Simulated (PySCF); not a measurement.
# Geometry relaxation of C₂N (charge +1)

System: C₂N, charge +1, multiplicity 3.
Method: PBE0-D3(BJ)/def2-SVP geometry optimisation, gas phase (PySCF 2.14.0).

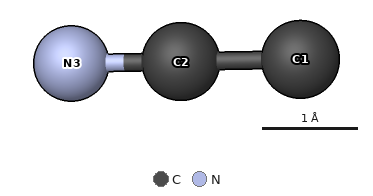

The input geometry (ball-and-stick view, seen at an oblique angle; atoms are numbered from 1 in the order of the input). Bond lengths as drawn: C–C 1.29 Å and C–N 1.18 Å.

The input:
```
{"job": {"xc": "PBE0", "basis": "def2-SVP", "d3": "d3bj", "grid": 1, "kind": "geom"}, "charge": 1, "multiplicity": 3}
C     -0.191627    -0.016706     0.596714
C      0.962048     0.060845     0.022712
N      2.020220     0.131968    -0.503753
```

The first line tells a small driver script what to run in PySCF; the rest is the geometry in Å.

Run as:
```bash
OMP_NUM_THREADS=1 python <driver script> task.json out
```

The program's output:
```
step   0  E = -130.04062234  max force = 0.033935
step   1  E = -130.04182734  max force = 0.001176
step   2  E = -130.04182884  max force = 0.000096
optimisation converged
```

Trajectory as extended XYZ (Å, eV, eV/Å), 3 frames, from step=0 to step=2:
```
3
Properties=species:S:1:pos:R:3:forces:R:3 step=0 energy=-3538.58557
C    -0.1916   -0.0167    0.5967   -1.3288  -0.0901   0.6602
C     0.9620    0.0609    0.0227   -0.4162  -0.0282   0.2068
N     2.0202    0.1320   -0.5038    1.7450   0.1182  -0.8671
3
Properties=species:S:1:pos:R:3:forces:R:3 step=1 energy=-3538.61836
C    -0.2096   -0.0191    0.6058   -0.0605  -0.0049   0.0292
C     0.9624    0.0603    0.0235    0.0554   0.0036  -0.0277
N     2.0370    0.1331   -0.5105    0.0051   0.0013  -0.0015
3
Properties=species:S:1:pos:R:3:forces:R:3 step=2 energy=-3538.61840
C    -0.2106   -0.0199    0.6057    0.0002  -0.0007  -0.0009
C     0.9627    0.0603    0.0234   -0.0050  -0.0005   0.0023
N     2.0375    0.1338   -0.5099    0.0048   0.0013  -0.0014
```

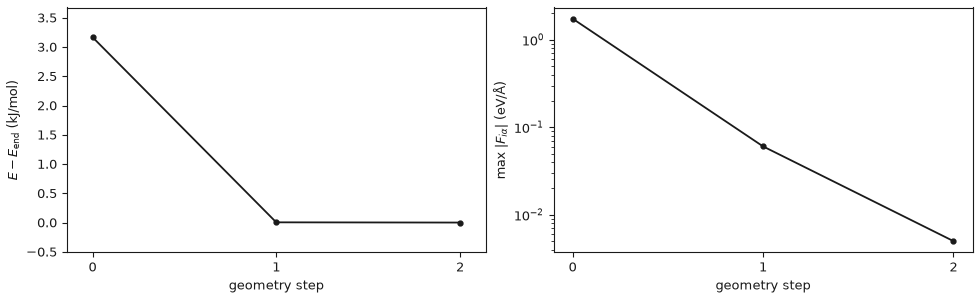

Progress of the relaxation, step by step (steps are counted from 0).

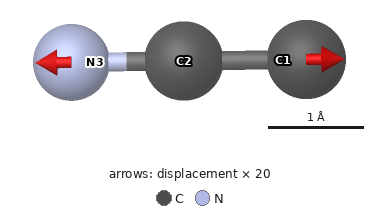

The starting structure with the displacements as red arrows, magnified 20 times (ball-and-stick view, seen at a tilt). The two geometries are laid on each other by the best rigid fit. The atom that moves furthest after the best rigid fit is C1 (0.020 Å). By element the largest moves are C 0.020 Å, N 0.019 Å. Distances before and after: C1–C2 1.291 → 1.312 Å, C2–N3 1.184 → 1.202 Å. After 2 geometry steps the energy has fallen by 3.17 kJ/mol. The largest force component goes from 1.7 to 0.005 eV/Å. (Atoms are counted from 1 in the order of the input.)

Summary:

| quantity | value |
| --- | --- |
| outcome | converged |
| total energy | −130.041829 hartree |
| ⟨S²⟩ | 2.129 |
| point group | Cinfv |
| hardware | 1 CPU thread, shared host |
| wall time | 1.8 s |
| peak memory | 0.36 GiB |

Hardware: one thread of Intel Xeon at 2.8 GHz. The machine was shared with other jobs.
